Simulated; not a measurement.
# Single-point calculation, with input and output: P

P (2 atoms in the cell), computed with DFT, PBE, norm-conserving pseudopotentials, the program's default files, scalar-relativistic, no spin polarisation.

It belongs to a series of runs on one base structure; here: volume scaled by 0.4, norm-conserving files. Figures and captions count atoms from 1; the log counts them from 0 in places.

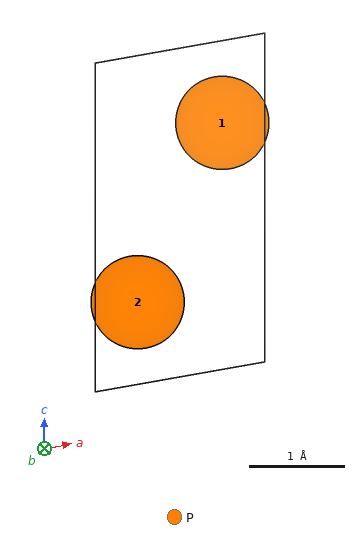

*The structure as given in the input (ball-and-stick view of the reduced cell, along the b axis; atoms are numbered from 1 in the order of the input).*

**Summary**

- outcome: converged
- space group (tolerance 0.01 Å): Fm-3m (225)
- electrons treated: 10
- free energy: −365.7343 eV
- Fermi energy: 28.896 eV
- pressure: 366.43 GPa
- largest force (length of the vector): under 0.001 eV/Å
- hardware: 1 thread of Intel Xeon (Sapphire Rapids), 64 GiB of memory available, shared host
- wall time: 3.5 s
- peak memory: 0.31 GiB

Warnings of the run: the structure was made exactly symmetric. The cell is under a pressure of 366 GPa at this level, so it is not at its equilibrium volume.

**Input file**
```yaml
crystal:
  lattice:
    - [1.0446323086, -0.6031187446, 3.4079196486]
    - [0.0, 1.2062374892, 3.4079196486]
    - [-1.0446323086, -0.6031187446, 3.4079196486]
  atoms:
    - { symbol: P, position: [0.250000135, 0.250000135, 0.250000135] }
    - { symbol: P, position: [-0.250000135, -0.250000135, -0.250000135] }
kpoints:
  mp_grid: { grid: [15, 15, 15] }
scf:
  occupations: { method: fermi_dirac, width: 0.05 }
hamiltonian:
  xc: pbe
  pseudopotentials: { kind: nc }
output:
  forces: true
  stress: true
  eigenvalues: true
```

Launch command:
```bash
dft run input.yaml --threads 1 --pin off --max-ram 2048MiB --backend cpu --events-out ev --progress --plain --runs-dir out
```

**The program's output**
```
Warning: the atoms were moved onto the symmetric positions of the space group found under crystal.symmetry.tolerance 1.0e-5 (fractional; no operation is sought that the atoms, as they stand in a round, miss by more than twice it, and no atom is moved by as much as it), and the run uses the moved positions. Before a round's move an operation carried an atom to 2.76e-6 Å from where it should land, the largest such distance. Atom 0 (counting from 0) moved farthest, by 1.38e-6 Å; the longest move in fractions of the cell, of whichever atom, is 0.02 of the tolerance, in 1 round. To run the atoms as typed, lower crystal.symmetry.tolerance until the operations that they miss are no longer found, or set crystal.symmetry.detect: false (a key that needs symmetry detection or time reversal refuses this as the deck is read). The positions used, in the order of the run's atom list: position: [0.24999999999999997, 0.24999999999999997, 0.24999999999999997]; position: [-0.24999999999999997, -0.24999999999999997, -0.24999999999999997]; The lattice was moved too: crystal.lattice keeps the space group found at crystal.symmetry.tolerance 1.0e-5 only nearly: the operation that it misses by the most changes a squared length by the fraction 7.35e-11. The run uses the lattice that is a stretch of the typed one, with no rotation, onto the one that keeps every operation to a double's rounding (on a very oblique basis the stretch itself rounds by more); the deck's lattice vector that moved farthest moved by 2.56e-11 Å. To run the lattice as typed, set crystal.symmetry.detect: false, as for the atoms. crystal.lattice made exact, in Å and degrees: [[1.044632308622179, -0.6031187445871953, 3.4079196486], [0.0, 1.2062374891743899, 3.4079196486], [-1.044632308622179, -0.6031187445871953, 3.4079196486]]. Pasted over the deck's crystal.lattice, beside positions in fractional coordinates, it runs the same cell (given as lengths and angles, that cell in the form's own orientation, a rigid turn of the misfit's size from the one run here, for which a checkpoint.post_process_only pass over this run's state can be refused: where this run relaxes nothing, give such a pass this deck's own crystal.lattice, as typed; behind a relaxation, as crystal.lattice, the state's own cell, identity.cell in its checkpoint.json), and a matrix so pasted ends this notice, except on a very skew basis of the lattice, where the rounding of the pasted numbers themselves can read as a misfit: the cell is then moved again, and that move is told again. The lattice as run is in this notice's lattice.as_run_ang field (Run.prep()["deck_notices"] in Python, the deck_notice line of an events file, deck_notices of dft run --dry-run=json, or deck_notices in record.json in the deck's checkpoint.write directory).
basis.fft_grid_basis auto: the FFT boxes are laid along the combinations [[1, 0, -1], [0, 1, -1], [0, 0, 1]] of the cell's own vectors, 2.089, 2.089 and 3.615 Å long. The dense box has 18×18×30 points. Along the cell's own vectors, as sized, it would have 30×30×30, 2.78 times as many. Of the 24 symmetry operations that the crystal satisfies within crystal.symmetry.tolerance (time reversal apart; of a slab, those that keep its plane) the dense box along the cell's own vectors carries 24, and the one as laid loses 16 of those. basis.fft_grid_basis: typed keeps the cell's own vectors: state it where this run's energies or levels are differenced outside the engine with another run's, or held beside a run that keeps those vectors.
Engine: dft, x86_64-unknown-linux-gnu
Pseudopotentials: kind: nc
Pseudopotential: P, nc, valence charge 5, recommended cutoff 598.650497 eV (normal), P.nc.paw
Functional definition: PBE
  parameter kappa = 0.804
  parameter beta = 0.06672455060314922
  exchange = pbe_x(kappa = kappa, mu = beta*pi^2/3)
  correlation = pbe_c(beta = beta)
Crystal: 2 atoms, lattice volume = 12.883 Å³
Basis set: ecut = 598.650497 eV, 391 PW (Γ), FFT grids on a1−a3, a2−a3, a3, exchange–correlation on 36×36×60 points (8 copies of the dense FFT grid, shifted against one another)
Bands: 9, of which v1, the nominal top of the filled ones, is band 5 counted from 1 (4 counted from 0)
Symmetry: 24 space group operations
Space group: R-3m (ITA 166), of the structure as read, at distance tolerance 2.3e-5 Å
k-points: 344 of 3375
Non-local potential: P, projectors of the file, l = 0: 2, l = 1: 2, l = 2: 2
Initial density: superposition of atomic densities (chi_scale 0.1, normalization cell)
Initial wavefunctions: pseudopotential atomic-orbital guess
Functional: x = pbe(κ = 0.804, μ = 0.2195149727645171), c = pbe(β = 0.06672455060314922)
SCF iter   1: F=—  HF=-365.806757 eV  |F-HF|=—  |Δ(HF+E_count)|=         —  Δρ=4.79e-2  dr2=1.52e-1  ethr=3.10e-3  ⟨swp⟩=5.9  Hψ=24687  notcnv=0
preconditioner: auto → none  [metal: Δε(μ)=0.040 eV  Ē_g=17.896 eV  σ=0.050 eV  W_gap=0.19  n_scr=2 (ndim 8)  ℏωp=32.7 eV  f_vac=0.000  D(μ)=0.33/eV (n_scr^D=2)  sad-step TF]
SCF iter   2: F=—  HF=-365.761698 eV  |F-HF|=—  |Δ(HF+E_count)|=   4.51e-2  Δρ=2.92e-2  dr2=5.66e-2  ethr=1.52e-3  ⟨swp⟩=1.0  Hψ=5854  notcnv=0
SCF iter   3: F=—  HF=-365.734278 eV  |F-HF|=—  |Δ(HF+E_count)|=   2.74e-2  Δρ=5.06e-4  dr2=6.65e-6  ethr=5.66e-4  ⟨swp⟩=3.0  Hψ=5693  notcnv=0  defer=110
SCF iter   4: F=—  HF=-365.734283 eV  |F-HF|=—  |Δ(HF+E_count)|=   5.85e-6  Δρ=8.00e-5  dr2=1.55e-7  ethr=1.00e-9  ⟨swp⟩=7.6  Hψ=18714  notcnv=0
SCF iter   5: F=-365.734284 eV  HF=-365.734284 eV  |F-HF|=1.89e-11  |Δ(HF+E_count)|=   7.19e-8  Δρ=2.58e-6  dr2=2.36e-10  ethr=1.00e-9  ⟨swp⟩=3.6  Hψ=8043  notcnv=0
SCF 1 converged in 5 iterations: F = -365.734284 eV  dr2 = 2.36e-10
```

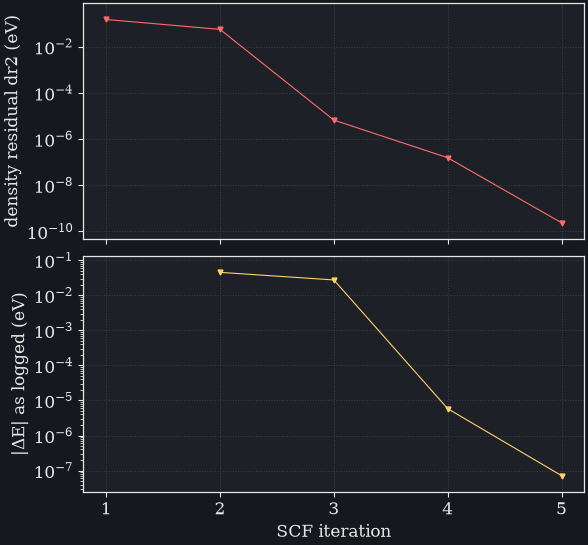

*Convergence of the self-consistent field: density residual dr2 and size of the energy change against the SCF iteration.*

The residual falls at every step.

```
SCF converged after 5 iterations
Free energy (F): -365.734284 eV
Harris-Foulkes:  -365.734284 eV  (|F-HF|=1.89e-11)
Internal energy: -365.731445 eV  (E = F + TS)
E sigma→0 (E₀):  -365.732864 eV
Entropy (-TS):   -0.002839 eV (-1.419 meV/atom)
Fermi energy:    28.895541 eV
--- Per-component energies (eV) ---
  E_band       = 177.043417
  E_kinetic    = 206.329197
  E_local      = 49.758450  (includes V_loc(G=0)·N_el)
  E_nonlocal   = 70.075920
  E_hartree    = 0.862081
  E_xc         = -133.936523
  E_vxc        = -150.844324  (∫ρ·V_xc dr)
  E_ewald      = -558.820570
  E_smearing   = -0.002839  (= −TS)
  E_closure    = 0.000000  (closes the sum)
  Σ components = -365.734284   (vs F -365.734284, Δ=0.00e0)
--- Forces (eV/Å), atoms counted from 1 ---
  atom   1  P      0.00000000     0.00000000     0.00000000
  atom   2  P      0.00000000     0.00000000     0.00000000
  max |Σ_I F_I| component: 0.00e0 eV/Å
--- Stress (GPa, compression-positive) ---
      366.527126      -0.000000      -0.000000
       -0.000000     366.527126       0.000000
       -0.000000       0.000000     366.250640
  P = ⅓ Tr σ = 366.4350 GPa (3664.350 kbar)
--- Band table (eV; the first three rows and the last of 344) ---
  k-point 0: bands = ["0.9545", "12.1030", "13.5936", "40.0458", "40.0458", "41.8181", "41.8181", "41.8486", "41.8486"]
  k-point 1: bands = ["1.1529", "12.1267", "13.9360", "37.1173", "38.7115", "39.7732", "40.8929", "41.6100", "42.0707"]
  k-point 2: bands = ["1.7469", "12.3166", "14.8364", "32.8191", "36.2123", "37.0719", "39.1750", "40.8530", "41.0105"]
  k-point 343: bands = ["4.0381", "4.3045", "26.6197", "27.3497", "36.4542", "37.7438", "40.2864", "42.1797", "43.6819"]
```
